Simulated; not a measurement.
# CH5AlClNO: what the fields show

```xyz
10

Al   -0.3913    0.2835    0.7019
N     1.2103   -0.8662    0.2931
O    -1.4496   -0.3142   -0.5505
C    -1.0128    1.0375   -0.9210
H     1.9664   -0.3469   -0.1563
Cl   -0.4591    0.2847    2.8153
H     0.8141   -1.5010   -0.4071
H     1.6041   -1.4134    1.0603
H    -1.8382    1.7675   -0.9671
H    -0.4439    1.0684   -1.8686
```

These are results of RKS PBE0-D4/def2-SVP, not measurements.

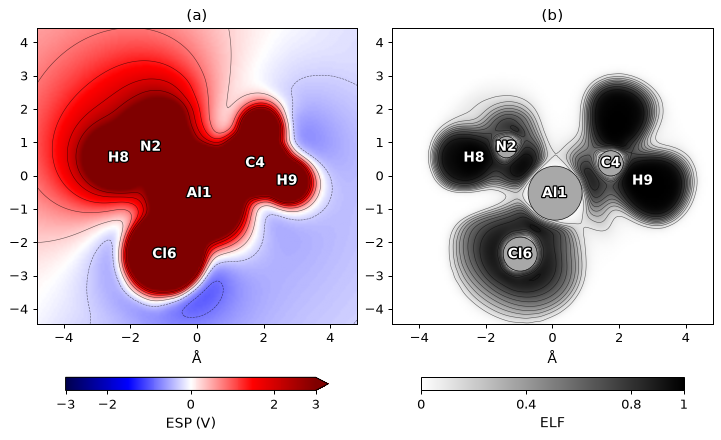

Figure 1. (a) molecular electrostatic potential; (b) ELF on the plane of atoms Al1, C4 and H9. Grey discs cover the atomic cores in the ELF map.

Question: Interpret the plot.

Answer: Atoms in the plane: Al, N, C, Cl and H.
C–Al (1.89 Å): the ELF peaks at about 0.80 in the valence shell of C, 0.7 Å from its nucleus, and is about 0.55 at the midpoint.
Al–N (2.01 Å): the ELF peaks at about 0.95 in the valence shell of N, 0.7 Å from its nucleus, and is about 0.75 at the midpoint.
Al–Cl (2.11 Å): the ELF peaks at about 0.90 in the valence shell of Cl, 0.9 Å from its nucleus, and is about 0.80 at the midpoint.
N–H (1.02 Å): the ELF climbs to about 1 towards the hydrogen, as it does in any bond to H (a covalent bond by its length).
C–H (1.10 Å): the ELF climbs to about 1 towards the hydrogen: a covalent bond by its length.
The ELF also peaks beside Cl6, away from the bonds: lone-pair regions.
In this plane, outside the dense part of the molecule, the potential is most negative (−0.9 V) near Cl6.

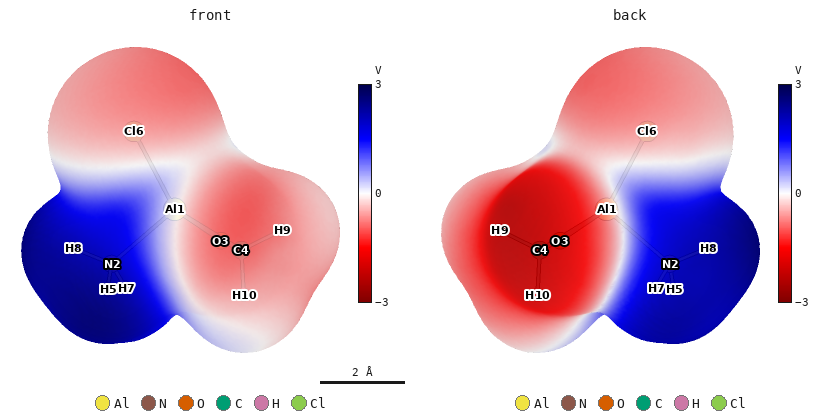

Figure 2. The molecular electrostatic potential painted on the density surface at 0.001 e/bohr³, seen from the front and from behind; red is negative and blue positive.

Question: Where is the surface potential most negative and most positive?

Answer: The most negative region (about −2.3 V) lies over O3, the most positive (about +2.6 V) over H5 and H8. O3 is a likely acceptor of a hydrogen bond.

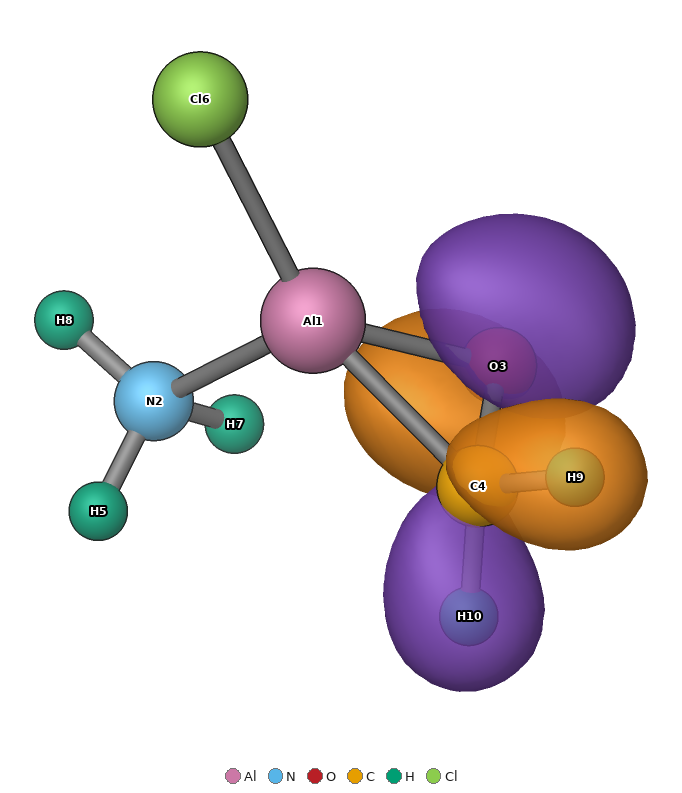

Figure 3. The HOMO−1 at ±0.15 Å⁻³ᐟ² (orange and purple are the two phases), seen at a tilt.

Question: Describe this orbital and give its energy.

Answer: Its weight (Hirshfeld) is mainly on O3 (about 65 %), C4 (about 10 %), H10 (about 5 %) and H9 (about 5 %); largely a lone pair of O3. Its energy is −6.63 eV.

Timing: the PBE0-D4/def2-SVP relaxation behind this (10 atoms in its input) took 41 s of wall time on 2 threads of Intel Xeon at 2.8 GHz (Skylake/Cascade Lake), with a peak memory of 0.24 GiB. Command: `dft run input.yaml --threads 2 --pin off --max-ram 3072MiB --backend cpu --events-out ev --progress --plain --runs-dir out`. The host was shared with other jobs. The program was a development build.
